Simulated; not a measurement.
# A thicker film of NaI (001) from two thinner ones

In a field along its normal an insulating film takes a dipole p. Written as a length, p/(ε₀AE), it should grow by 1 − 1/ε for each ångström added.

How it was computed: unnamed code, plane waves with PAW datasets (the program's set soft_2), PBEsol; rocksalt films relaxed at a bulk in-plane lattice constant near the measured one, then held in weak fields of both signs with a dipole correction (A is the cell's area, E the outer field).

| run | distance between the outer atoms (Å) | p/(ε₀AE) (Å) |
| --- | --- | --- |
| 3 units | 6.476 | 7.130 |
| 5 units | 12.877 | 11.655 |
| 8 units | 22.448 | ? |

**Question.** What value belongs in the row marked “?”, and how far can the other rows tell?

Two rows fix a line: slope = (11.655 − 7.130) / (12.877 − 6.476) = 0.7069, intercept 2.5522. That slope means ε = 1/(1 − 0.7069) = 3.41. At 22.448 it gives 0.7069 × 22.448 + 2.5522 = 18.421 Å, beyond the rows fitted. Rounding of the rows alone allows about ±0.003 Å there; two rows can't show whether the line holds.

The run itself gives 18.445 Å: a miss of +0.024 Å, or 0.1 % of the value. The length is met to within 1 %, though ε is more sensitive than the length: the two thickest films give ε = 3.44.

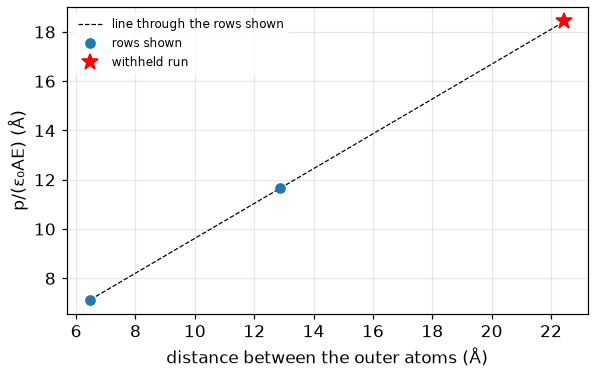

The fit and the withheld run.

**Limits.** This is the electronic response alone. A unit is one step of the cut along the normal (a plane, a pair of planes or a cell), and the layers relax along it, away from their bulk spacing where the functional's lattice constant differs from the one held.

Wall times in the study that this comes from, which may hold more runs than are used here (PBEsol, NaI, k-mesh 6×6×1, cutoff 420 eV), all on 4 threads of Arm Neoverse V1, shared host:

| run | atoms | runs | wall time |
| --- | --- | --- | --- |
| relaxation of atoms | 6 | 3 | 17 to 18 s each |
| SCF | 6 | 3 | 6.9 to 8.3 s each |
| relaxation of atoms | 10 | 3 | 35 to 50 s each |
| SCF | 10 | 3 | 17 to 19 s each |
| relaxation of atoms | 16 | 3 | 92 s to 2.3 min each |
| SCF and DOS | 16 | 1 | 48 s |
| SCF | 16 | 2 | 51 s each |
